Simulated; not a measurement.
**Single-point calculation, with input and output: LiS$_{2}$**

System: LiS$_{2}$ (Fm-3m, 3 atoms in the cell).
Method: DFT PBE, scalar-relativistic, plane waves, PAW, no spin polarisation.

The structure was made by swapping elements on the sites of another compound; it need not be a known phase. It belongs to a series of runs on one base structure; here: fluorite type (Fm-3m, No. 225). Figures and captions count atoms from 1; the log counts them from 0 in places.

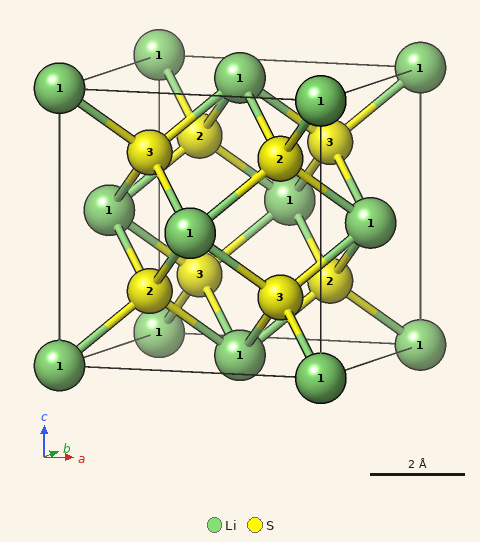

*The structure as given in the input (ball-and-stick view of the cell 4 times as large as that of the calculation, set on its symmetry axes, seen slightly off an axis; atoms are numbered from 1 in the order of the input).*

Near neighbours in the crystal (not all of them lie inside the picture): Li has 8 S at 2.58 Å; S has 4 Li at 2.58 Å.

Input
```yaml
crystal:
  lattice:
    - [0.0, 2.9825753653, 2.9825753653]
    - [2.9825753653, 0.0, 2.9825753653]
    - [2.9825753653, 2.9825753653, 0.0]
  atoms:
    - { symbol: Li, position: [0.0, 0.0, 0.0] }
    - { symbol: S, position: [0.25, 0.25, 0.25] }
    - { symbol: S, position: [0.75, 0.75, 0.75] }
basis:
  ecutwfc: 420
kpoints:
  mp_grid: { grid: [6, 6, 6] }
hamiltonian:
  xc: pbe
scf:
  occupations: { method: gaussian, width: 0.1 }
  lower_state_search: "off"
output:
  forces: true
  stress: true
  eigenvalues: true
```

Hardware: 1 thread of Intel Xeon @ 2.50GHz (Skylake/Cascade Lake), 192 GiB of memory available, shared host.

Run as:
```bash
dft run input.yaml --threads 1 --pin off --max-ram 2560MiB --backend cpu --events-out ev --progress --plain --runs-dir out
```

What the program printed
```
Engine: dft, x86_64-unknown-linux-gnu
Pseudopotentials: kind: paw
Pseudopotential: Li, paw, valence charge 3, recommended cutoff 420 eV (normal), Li.paw
Pseudopotential: S, paw, valence charge 6, recommended cutoff 420 eV (normal), S.paw
Functional definition: PBE
  parameter kappa = 0.804
  parameter beta = 0.06672455060314922
  exchange = pbe_x(kappa = kappa, mu = beta*pi^2/3)
  correlation = pbe_c(beta = beta)
Crystal: 3 atoms, lattice volume = 53.065 Å³
Basis set: ecut = 420 eV, 1037 PW (Γ), exchange–correlation on 60×60×60 points (8 copies of the dense FFT grid, shifted against one another)
Bands: 12, of which v1, the nominal top of the filled ones, is band 8 counted from 1 (7 counted from 0)
Symmetry: 48 space group operations
Space group: Fm-3m (ITA 225), of the structure as read, at distance tolerance 3.8e-5 Å
k-points: 16 of 216
Non-local potential: Li, projectors of the file, l = 0: 3, l = 1: 2, l = 2: 1
Non-local potential: S, projectors of the file, l = 0: 2, l = 1: 2, l = 2: 2
PAW form: soft (Blöchl's): semilocal exchange-correlation on the pseudo side does not see the compensation charge
PAW one-centre angular grid: Li, 110 points (default); XC on 64 Gauss nodes
PAW one-centre angular grid: S, 110 points (default); XC on 64 Gauss nodes
Initial density: superposition of atomic densities (neutral atoms: chi_scale 0, normalization atom), corrected by the library's trained network
Initial wavefunctions: pseudopotential atomic-orbital guess
Functional: x = pbe(κ = 0.804, μ = 0.2195149727645171), c = pbe(β = 0.06672455060314922)
SCF iter   1: F=—  HF=-2009.017891 eV  |F-HF|=—  |Δ(HF+E_count)|=         —  Δρ=9.21e-4  dr2=2.84e-4  ethr=1.77e-3  ⟨swp⟩=6.7  Hψ=1195  notcnv=0
preconditioner: auto → none  [insulator: Δε(μ)=0.272 eV  Ē_g=10.703 eV  σ=0.100 eV  W_gap=0.90  n_scr=14 (ndim 8)  ℏωp=18.4 eV  f_vac=0.003  D(μ)=1.53/eV (n_scr^D=14)  ε∞_Penn≈3.9]
SCF iter   2: F=—  HF=-2009.018170 eV  |F-HF|=—  |Δ(HF+E_count)|=   2.79e-4  Δρ=4.62e-4  dr2=6.86e-5  ethr=1.89e-6  ⟨swp⟩=2.8  Hψ=437  notcnv=0
SCF iter   3: F=—  HF=-2009.018213 eV  |F-HF|=—  |Δ(HF+E_count)|=   4.30e-5  Δρ=4.69e-5  dr2=6.41e-7  ethr=4.58e-7  ⟨swp⟩=2.1  Hψ=271  notcnv=0
iter 4 did not close the SCF: its close was put off for the readings that it lacked (scf_convergence_deferred on its scf_iter line)
SCF iter   4: F=-2009.018213 eV  HF=-2009.018213 eV  |F-HF|=4.33e-8  |Δ(HF+E_count)|=   4.68e-7  Δρ=1.32e-5  dr2=3.84e-8  ethr=4.27e-9  ⟨swp⟩=2.1  Hψ=287  notcnv=0
iter 5 did not close the SCF: its close was put off for the readings that it lacked (scf_convergence_deferred on its scf_iter line)
SCF iter   5: F=-2009.018213 eV  HF=-2009.018213 eV  |F-HF|=6.16e-11  |Δ(HF+E_count)|=   4.95e-8  Δρ=2.12e-6  dr2=9.47e-10  ethr=2.56e-10  ⟨swp⟩=2.1  Hψ=275  notcnv=0
SCF iter   6: F=-2009.018213 eV  HF=-2009.018213 eV  |F-HF|=0.00e0  |Δ(HF+E_count)|=  3.57e-11  Δρ=3.98e-7  dr2=3.73e-11  ethr=6.31e-12  ⟨swp⟩=1.9  Hψ=656  notcnv=0
SCF 1 converged in 6 iterations: F = -2009.018213 eV  dr2 = 3.73e-11
  greatest PAW one-centre occupation: 1.000 electrons in one spin orbital (limit 2), on the Li atom at site 0 (counted from 0), in its partial waves of l = 0
SCF converged after 6 iterations
Free energy (F): -2009.018213 eV
Harris-Foulkes:  -2009.018213 eV  (|F-HF|=0.00e0)
Internal energy: -2009.010576 eV  (E = F + TS)
E sigma→0 (E₀):  -2009.014395 eV
Entropy (-TS):   -0.007637 eV (-2.546 meV/atom)
Fermi energy:    4.668682 eV
--- Per-component energies (eV) ---
  E_band       = -92.426322
  E_kinetic    = 228.512946
  E_local      = -314.667761  (includes V_loc(G=0)·N_el)
  E_nonlocal   = 25.089725
  E_hartree    = 87.913335
  E_xc         = -201.946748
  E_vxc        = -184.714510  (∫ρ·V_xc dr)
  E_paw        = -1221.280002  (= ΣΔE_a)
  E_vpaw       = -22.473446  (= ΣTr[D̂ρ^β])
  E_aug_tail   = 0.000014  (compensation charges beyond the density's cutoff)
  E_ewald      = -612.632084
  E_smearing   = -0.007637  (= −TS)
  E_closure    = 0.000000  (closes the sum)
  Σ components = -2009.018213   (vs F -2009.018213, Δ=0.00e0)
--- Forces (eV/Å), atoms counted from 1 ---
  atom   1  Li    -0.00000000     0.00000000    -0.00000000
  atom   2  S      0.00000000    -0.00000000     0.00000000
  atom   3  S      0.00000000     0.00000000     0.00000000
  max |Σ_I F_I| component: 8.67e-19 eV/Å
--- Stress (GPa, compression-positive) ---
       -3.772482       0.000000       0.000000
        0.000000      -3.772482       0.000000
        0.000000      -0.000000      -3.772482
  P = ⅓ Tr σ = -3.7725 GPa (-37.725 kbar)
--- Band table (eV; the first three rows and the last of 16) ---
  k-point 0: bands = ["-40.4516", "-9.2909", "-5.4172", "1.8392", "1.8392", "1.8392", "4.8187", "4.8187", "4.8187", "9.6907", "9.6907", "9.6907"]
  k-point 1: bands = ["-40.4514", "-9.0886", "-5.7483", "1.8319", "1.8924", "1.8924", "4.3553", "4.3553", "4.4141", "10.2020", "10.2020", "10.2145"]
  k-point 2: bands = ["-40.4512", "-8.5034", "-6.5932", "2.0410", "2.1127", "2.1127", "3.4534", "3.4534", "3.5120", "11.6415", "11.6415", "11.7011"]
  k-point 15: bands = ["-40.4508", "-7.7373", "-7.0817", "-0.3696", "0.1726", "1.5831", "4.0549", "5.9294", "6.2920", "9.9758", "12.7957", "13.6268"]
```

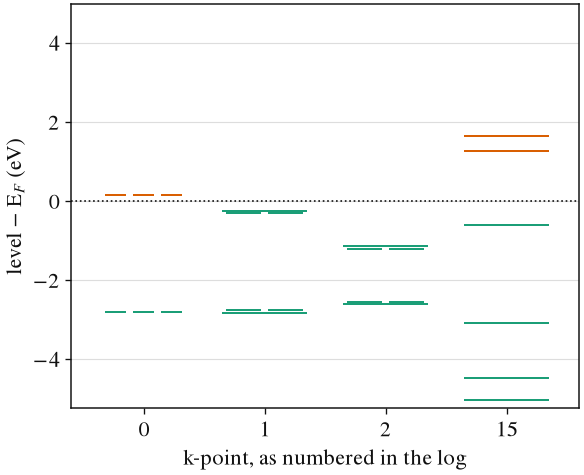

*Kohn–Sham levels near the Fermi level (dotted) at the few k-points that the log prints; levels within 0.02 eV of each other stand side by side.*

The system is metallic on the full mesh.

Results in brief

```json
{"quantity": "outcome", "value": "converged"}
{"quantity": "space group (tolerance 0.01 Å)", "value": "Fm-3m (225)"}
{"quantity": "electrons treated", "value": "15"}
{"quantity": "free energy", "value": "−2009.0182 eV"}
{"quantity": "Fermi energy", "value": "4.669 eV"}
{"quantity": "gap on the k-point mesh", "value": "none (metallic)"}
{"quantity": "pressure", "value": "−3.77 GPa"}
{"quantity": "largest force (length of the vector)", "value": "under 0.001 eV/Å"}
{"quantity": "wall time", "value": "1.5 s"}
{"quantity": "peak memory", "value": "0.34 GiB"}
```

Remarks

The cell holds an odd number of electrons but the run has no spin polarisation, so it comes out as a metal.
